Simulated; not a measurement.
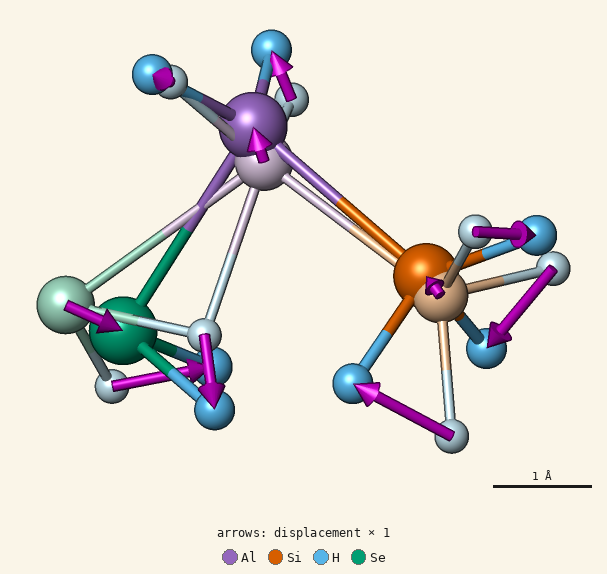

A constrained relaxation of AlSiH$_{7}$Se. The starting structure is drawn faded, the final one solid; purple arrows show the displacements, at their true length. The two geometries are superimposed by the best rigid fit.

A ball-and-stick model, seen at a tilt.

The reaction that was planned forms Al1–Se6, Si2–H5 and breaks Al1–Si2, H5–Se6 (atoms numbered from 1 in input order).

These are results of RKS PBE0-D4/def2-SVP, not measurements. (held fixed: the distance between atoms 1 (Al) and 6 (Se), the distance between atoms 2 (Si) and 5 (H), the distance between atoms 1 (Al) and 2 (Si), the distance between atoms 5 (H) and 6 (Se), counting from 1; force threshold 0.04 eV/Å; at most 150 steps)

### Which element moves most?

Hydrogen: up to 1.19 Å, against 0.64 Å for selenium.

### What happened in the run?

The atom that moves furthest after the best rigid fit is an H atom (1.19 Å). Largest moves by element: H 1.19 Å, Se 0.64 Å, Al 0.39 Å, Si 0.27 Å. Near-neighbour distances that change, for instance: Al–H 1.882 → 2.943 Å, H–Si 1.477 → 1.524 Å, Al–H 1.566 → 1.597 Å, H–Si 1.485 → 1.508 Å. Among the angles between lasting bonds that change: Al–Se–H 46.5° → 85.1°, Al–Si–H 132.7° → 104.5°, Si–Al–Se 111.1° → 87.7°. The energy falls by 51.9 kJ/mol in 18 geometry steps. Largest force component left free by the constraints: 0.55 eV/Å at the start, 0.021 eV/Å at the end. The forces were under the threshold at step 9 (counted from 0), but the run went on from there.

Run time: the PBE0-D4/def2-SVP run behind this (10 atoms in its input) needed 29 s (wall time) on 4 threads of Arm Neoverse V2. Launch command: `dft run in.yaml --threads 4 --pin off --events-out ev --progress --plain --max-ram 9574MiB`. The host was shared with other jobs. The program was a development build.
